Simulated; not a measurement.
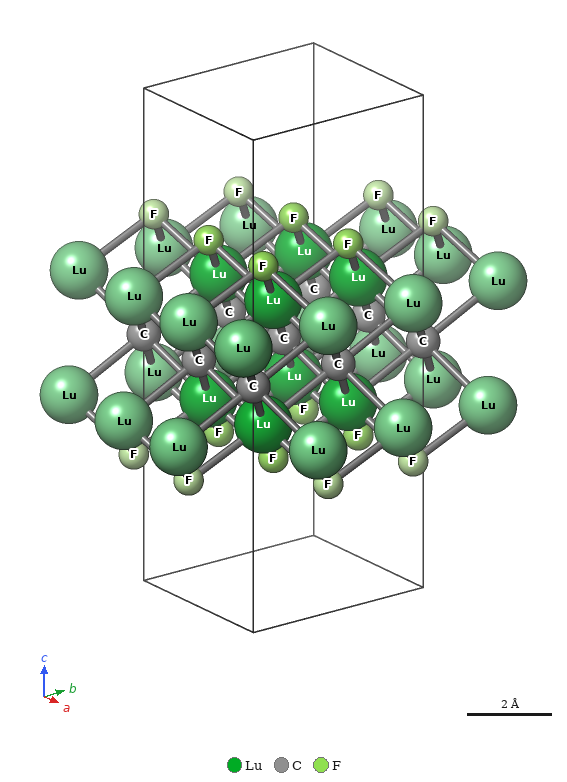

*The structure (ball-and-stick view of the 2 × 2 repeat of the cell, with the vacuum cut short, seen slightly off an axis; neighbours outside the cell are drawn fainter). An atom can appear more than once, as a periodic image.*

Near neighbours in the periodic cell (some may lie outside the picture): Lu has 3 C at 2.37 Å and 3 F at 2.31 Å; C has 6 Lu at 2.37 Å; F has 3 Lu at 2.31 Å.

## Run report: Lu$_{2}$CF$_{2}$, single-point calculation

- system: Lu$_{2}$CF$_{2}$ (slab, 5 atoms in the cell)
- method: DFT, PBE, dispersion d4, plane waves, PAW, no spin polarisation

### Input
```yaml
crystal:
  lattice:
    - [3.3906289696, 0.0, 0.0]
    - [-1.6953144848, 2.9363708224, 0.0]
    - [0.0, 0.0, 34.0]
  atoms:
    - { symbol: Lu, position: [0.3333333333, 0.6666666667, 0.539150054] }
    - { symbol: Lu, position: [0.6666666667, 0.3333333333, 0.460849946] }
    - { symbol: C, position: [0.0, 0.0, 0.5] }
    - { symbol: F, position: [0.6666666667, 0.3333333333, 0.5751548024] }
    - { symbol: F, position: [0.3333333333, 0.6666666667, 0.4248451976] }
  periodic: [true, true, false]
kpoints:
  mp_grid: { grid: [9, 9, 1] }
hamiltonian:
  xc: pbe
  dispersion: d4
  pseudopotentials: { kind: paw, source: dft }
scf:
  occupations: { method: gaussian, width: 0.02 }
  mixing: { preconditioner: ldos }
output:
  forces: true
  eigenvalues: true
  stress: true
```

Run on 4 threads of AMD EPYC (Zen 5), 16 GiB of memory available, shared host.

Command:
```bash
dft run input.yaml --threads 4 --pin off --max-ram 10240MiB --backend cpu --events-out ev --progress --plain --runs-dir out
```

### What the program printed
```
Engine: dft, x86_64-unknown-linux-gnu
Pseudopotentials: kind: paw
Pseudopotential: Lu, paw, valence charge 25, recommended cutoff 680 eV (normal), Lu.paw
Pseudopotential: C, paw, valence charge 4, recommended cutoff 820 eV (normal), C.paw
Pseudopotential: F, paw, valence charge 7, recommended cutoff 1050 eV (normal), F.paw
Functional definition: PBE
  parameter kappa = 0.804
  parameter beta = 0.06672455060314922
  exchange = pbe_x(kappa = kappa, mu = beta*pi^2/3)
  correlation = pbe_c(beta = beta)
Crystal: 5 atoms, lattice volume = 338.509 Å³
Basis set: ecut = 1050 eV, 25997 PW (Γ), exchange–correlation on 72×72×720 points (8 copies of the dense FFT grid, shifted against one another)
Bands: 41, of which v1, the nominal top of the filled ones, is band 34 counted from 1 (33 counted from 0)
Symmetry: 12 space group operations
Space group: P-3m1 (ITA 164), of the structure as read, at distance tolerance 7.0e-5 Å
k-points: 12 of 81
Non-local potential: Lu, projectors of the file, l = 0: 3, l = 1: 3, l = 2: 2, l = 3: 3
Non-local potential: C, projectors of the file, l = 0: 2, l = 1: 2
Non-local potential: F, projectors of the file, l = 0: 2, l = 1: 2, l = 2: 1
PAW form: soft (Blöchl's): semilocal exchange-correlation on the pseudo side does not see the compensation charge
PAW one-centre angular grid: Lu, 590 points (default); XC on 64 Gauss nodes
PAW one-centre angular grid: C, 110 points (default); XC on 64 Gauss nodes
PAW one-centre angular grid: F, 110 points (default); XC on 64 Gauss nodes
Initial density: superposition of atomic densities (neutral atoms: chi_scale 0, normalization atom)
Initial wavefunctions: pseudopotential atomic-orbital guess
Functional: x = pbe(κ = 0.804, μ = 0.2195149727645171), c = pbe(β = 0.06672455060314922)
SCF iter   1: F=—  HF=-31375.688240 eV  |F-HF|=—  |Δ(HF+E_count)|=         —  Δρ=6.07e-2  dr2=2.17e1  ethr=3.10e-3  ⟨swp⟩=13.2  Hψ=3384  notcnv=0
SCF iter   2: F=—  HF=-31413.993771 eV  |F-HF|=—  |Δ(HF+E_count)|=    3.83e1  Δρ=1.44e-1  dr2=4.08e2  ethr=3.10e-3  ⟨swp⟩=11.4  Hψ=2009  notcnv=0  defer=54  recentre
SCF iter   3: F=—  HF=-31370.383134 eV  |F-HF|=—  |Δ(HF+E_count)|=    4.36e1  Δρ=1.72e-2  dr2=1.81e0  ethr=3.10e-3  ⟨swp⟩=9.2  Hψ=2377  notcnv=0  defer=27
SCF iter   4: F=—  HF=-31370.188382 eV  |F-HF|=—  |Δ(HF+E_count)|=   1.95e-1  Δρ=7.69e-3  dr2=3.78e-1  ethr=2.66e-3  ⟨swp⟩=6.7  Hψ=1402  notcnv=0  defer=21
SCF iter   5: F=—  HF=-31370.223478 eV  |F-HF|=—  |Δ(HF+E_count)|=   3.51e-2  Δρ=6.91e-3  dr2=2.73e-1  ethr=5.55e-4  ⟨swp⟩=6.1  Hψ=1434  notcnv=0  defer=22
SCF iter   6: F=—  HF=-31370.180231 eV  |F-HF|=—  |Δ(HF+E_count)|=   4.32e-2  Δρ=1.84e-3  dr2=1.74e-1  ethr=4.02e-4  ⟨swp⟩=4.7  Hψ=989  notcnv=0  defer=20
SCF iter   7: F=—  HF=-31370.139982 eV  |F-HF|=—  |Δ(HF+E_count)|=   4.02e-2  Δρ=1.57e-3  dr2=1.03e-1  ethr=2.56e-4  ⟨swp⟩=6.2  Hψ=1059  notcnv=0  defer=21
SCF iter   8: F=—  HF=-31370.120098 eV  |F-HF|=—  |Δ(HF+E_count)|=   1.99e-2  Δρ=1.08e-3  dr2=7.46e-2  ethr=1.51e-4  ⟨swp⟩=5.1  Hψ=664  notcnv=0  defer=21
SCF iter   9: F=—  HF=-31370.105397 eV  |F-HF|=—  |Δ(HF+E_count)|=   1.47e-2  Δρ=8.04e-4  dr2=4.78e-2  ethr=1.10e-4  ⟨swp⟩=5.7  Hψ=733  notcnv=0  defer=23
SCF iter  10: F=—  HF=-31370.090027 eV  |F-HF|=—  |Δ(HF+E_count)|=   1.54e-2  Δρ=8.04e-4  dr2=1.39e-2  ethr=7.04e-5  ⟨swp⟩=6.5  Hψ=1011  notcnv=0  defer=21
SCF iter  11: F=—  HF=-31370.082977 eV  |F-HF|=—  |Δ(HF+E_count)|=   7.05e-3  Δρ=7.70e-4  dr2=1.08e-3  ethr=2.05e-5  ⟨swp⟩=7.0  Hψ=1325  notcnv=0  defer=23
SCF iter  12: F=—  HF=-31370.082710 eV  |F-HF|=—  |Δ(HF+E_count)|=   2.67e-4  Δρ=4.51e-4  dr2=7.30e-4  ethr=1.59e-6  ⟨swp⟩=5.7  Hψ=1338  notcnv=0  defer=23
SCF iter  13: F=—  HF=-31370.082481 eV  |F-HF|=—  |Δ(HF+E_count)|=   2.28e-4  Δρ=2.00e-4  dr2=8.82e-5  ethr=1.07e-6  ⟨swp⟩=3.6  Hψ=1147  notcnv=0  defer=23
SCF iter  14: F=—  HF=-31370.082618 eV  |F-HF|=—  |Δ(HF+E_count)|=   1.37e-4  Δρ=5.75e-5  dr2=6.46e-6  ethr=1.30e-7  ⟨swp⟩=3.0  Hψ=1077  notcnv=0  defer=23
SCF iter  15: F=—  HF=-31370.082615 eV  |F-HF|=—  |Δ(HF+E_count)|=   3.76e-6  Δρ=1.05e-5  dr2=2.40e-7  ethr=9.50e-9  ⟨swp⟩=3.0  Hψ=1154  notcnv=0  defer=23
SCF iter  16: F=—  HF=-31370.082615 eV  |F-HF|=—  |Δ(HF+E_count)|=   2.38e-7  Δρ=9.16e-6  dr2=2.38e-7  ethr=1.47e-10  ⟨swp⟩=29.7  Hψ=5462  notcnv=0
SCF iter  17: F=-31370.082615 eV  HF=-31370.082615 eV  |F-HF|=1.96e-8  |Δ(HF+E_count)|=   5.33e-8  Δρ=2.47e-6  dr2=2.57e-8  ethr=1.47e-10  ⟨swp⟩=12.2  Hψ=3352  notcnv=0
SCF 1 converged in 17 iterations: F = -31370.082615 eV  dr2 = 2.57e-8
  greatest PAW one-centre occupation: 0.991 electrons in one spin orbital (limit 2), on the Lu atom at site 1 (counted from 0), in its partial waves of l = 0
```

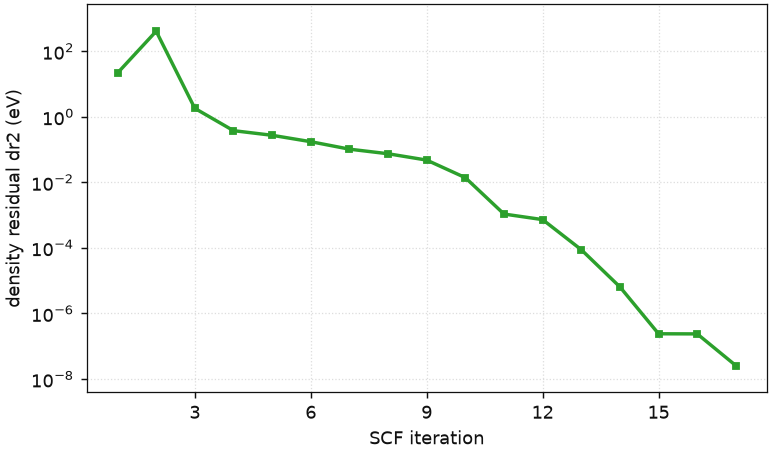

*Convergence of the self-consistent field: density residual dr2 against the SCF iteration.*

The residual comes down, with one marked jump up, by a factor of about 20, at step 2.

```
SCF converged after 17 iterations
Free energy (F): -31370.082615 eV
Harris-Foulkes:  -31370.082615 eV  (|F-HF|=1.96e-8)
Internal energy: -31370.082615 eV  (E = F + TS)
E sigma→0 (E₀):  -31370.082615 eV
Fermi energy:    -4.015127 eV
--- Per-component energies (eV) ---
  E_band       = -1133.209296
  E_kinetic    = 1842.347988
  E_local      = -293263.327849  (includes V_loc(G=0)·N_el)
  E_nonlocal   = 4317.879336
  E_hartree    = 143066.499329
  E_xc         = -704.083535
  E_vxc        = -824.387008  (∫ρ·V_xc dr)
  E_paw        = -15198.730132  (= ΣΔE_a)
  E_vpaw       = 661.282652  (= ΣTr[D̂ρ^β])
  E_aug_tail   = 0.000144  (compensation charges beyond the density's cutoff)
  E_ewald      = 128570.015699
  E_disp       = -0.683596  (pairwise vdW)
  E_smearing   = -0.000000  (= −TS)
  E_closure    = 0.000000  (closes the sum)
  Σ components = -31370.082615   (vs F -31370.082615, Δ=0.00e0)
--- Forces (eV/Å), atoms counted from 1 ---
  atom   1  Lu     0.00000000     0.00000000     0.00254776
  atom   2  Lu     0.00000000    -0.00000000    -0.00254776
  atom   3  C      0.00000000     0.00000000     0.00000000
  atom   4  F      0.00000000     0.00000000    -0.01056935
  atom   5  F      0.00000000    -0.00000000     0.01056935
  max |Σ_I F_I| component: 7.40e-17 eV/Å
--- 2D stress c σ (N/m, compression-positive) ---
        4.285360       0.000000       0.000000
        0.000000       4.285360       0.000000
        0.000000       0.000000       0.000000
  P = ½ c Tr σ = 4.2854 N/m
--- Band table (eV; the first three rows and the last of 12) ---
  k-point 0: bands = ["-59.4628", "-59.4345", "-30.8816", "-30.5842", "-29.9977", "-29.9977", "-29.9502", "-29.9502", "-28.5737", "-28.4218", "-13.8922", "-11.0497", "-10.6285", "-10.6285", "-10.6005", "-10.6005", "-10.5278", "-8.4623", "-8.2525", "-8.2348", "-8.2348", "-8.2094", "-8.1865", "-8.1865", "-8.1314", "-8.1314", "-8.0999", "-8.0970", "-8.0391", "-8.0391", "-7.9814", "-6.4364", "-4.5133", "-4.5133", "-1.6800 (-1.6800°)", "-1.3699 (-1.3699°)", "-1.1176 (-1.1176°)", "-0.9580 (-0.9580°)", "-0.9580 (-0.9580°)", "0.1806", "0.2034"]
  k-point 1: bands = ["-59.4586", "-59.4319", "-30.8420", "-30.6180", "-30.0907", "-30.0343", "-30.0186", "-29.9597", "-28.5060", "-28.4053", "-13.7887", "-10.9584", "-10.7427", "-10.6917", "-10.6188", "-10.5953", "-10.4238", "-8.4157", "-8.2467", "-8.2406", "-8.2396", "-8.2036", "-8.1842", "-8.1760", "-8.1367", "-8.1329", "-8.1116", "-8.0929", "-8.0548", "-8.0390", "-7.9771", "-6.3027", "-4.9927", "-4.5708", "-1.6261 (-1.6261°)", "-1.4732 (-1.4732°)", "-1.0913 (-1.0914°)", "-0.8166 (-0.8166°)", "-0.6695 (-0.6695°)", "0.3947", "0.4366"]
  k-point 2: bands = ["-59.4478", "-59.4254", "-30.7550", "-30.7407", "-30.3569", "-30.0800", "-30.0678", "-29.9872", "-28.4000", "-28.3842", "-13.5153", "-10.9164", "-10.7841", "-10.6966", "-10.5990", "-10.5846", "-10.4548", "-8.3431", "-8.2417", "-8.2348", "-8.2290", "-8.1894", "-8.1856", "-8.1546", "-8.1464", "-8.1459", "-8.1296", "-8.0912", "-8.0872", "-8.0458", "-7.9866", "-6.0294", "-5.8071", "-4.6777", "-2.4086", "-1.0716 (-1.0716°)", "-0.6503 (-0.6503°)", "-0.2358 (-0.2359°)", "0.1237 (0.1237°)", "0.8920", "0.9685"]
  k-point 11: bands = ["-59.4158", "-59.4158", "-30.9002", "-30.9002", "-30.4474", "-30.2839", "-30.1684", "-30.1684", "-28.3108", "-28.3108", "-12.6890", "-10.9372", "-10.8927", "-10.7950", "-10.7950", "-10.3783", "-10.3783", "-8.2337", "-8.2337", "-8.1990", "-8.1964", "-8.1660", "-8.1660", "-8.1578", "-8.1578", "-8.1435", "-8.1274", "-8.1274", "-8.1024", "-8.0988", "-8.0988", "-6.3511", "-6.3511", "-5.4805", "-1.1650", "-0.0092", "-0.0092", "0.7102", "1.6331", "1.6331", "3.0037"]
  ° read free of the cell's end (the report's vacuum.weakly_bound_levels)
```

### Key numbers

- outcome: converged
- electrons treated: 68
- free energy: −31370.0826 eV
- Fermi energy: −4.015 eV
- gap on the k-point mesh: 1.00 eV
- largest force (length of the vector): 0.011 eV/Å
- wall time: 9.4 s (CPU time 35 s)
- peak memory: 2.1 GiB

### Remarks

Settings chosen away from the usual ones: hamiltonian.pseudopotentials set to {"kind": "paw", "source": "dft"}; hamiltonian.dispersion set to d4 (from d3bj); scf.mixing.preconditioner set to ldos; basis.ecutwfc removed.
